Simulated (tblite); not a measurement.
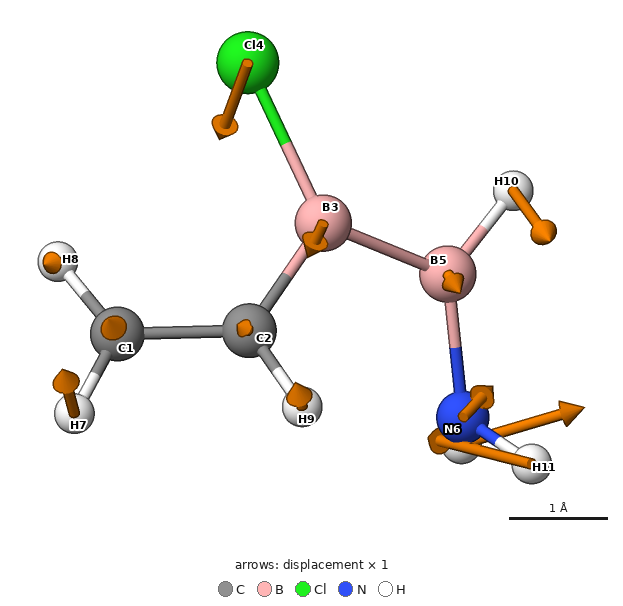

This is a relaxation of C2H6B2ClN. The starting structure is drawn; orange arrows show the displacements, at their true length. The two geometries are superimposed by the best rigid fit.

A ball-and-stick model, seen at a tilt.

These are results of GFN2-xTB geometry optimisation, gas phase (tblite 0.8.0), not measurements. 

> What happened in the run?

Over 167 geometry steps the energy falls by 155.1 kJ/mol. The atom that moves furthest after the best rigid fit is an H atom (1.95 Å). Largest moves by element: H 1.95 Å, Cl 1.22 Å, N 0.67 Å, B 0.49 Å, C 0.40 Å. Among the contacts that change: B–N 1.500 → 1.383 Å, B–Cl 1.833 → 1.728 Å, H–N 1.034 → 1.007 Å, C–C 1.351 → 1.332 Å. Among the angles between lasting bonds that change: N–B–H 124.7° → 115.3°, B–N–H 114.8° → 123.9°, C–C–H 115.4° → 122.9°. Among other motions, groups turn about B–B by about 75°, B–C by about 25°.

Time and hardware: the GFN2-xTB geometry optimisation behind this (12 atoms in its input) needed 1.4 s (wall time) on one thread of Arm Neoverse N1, with a peak memory of 0.18 GiB. The host was shared, so the time is rough.
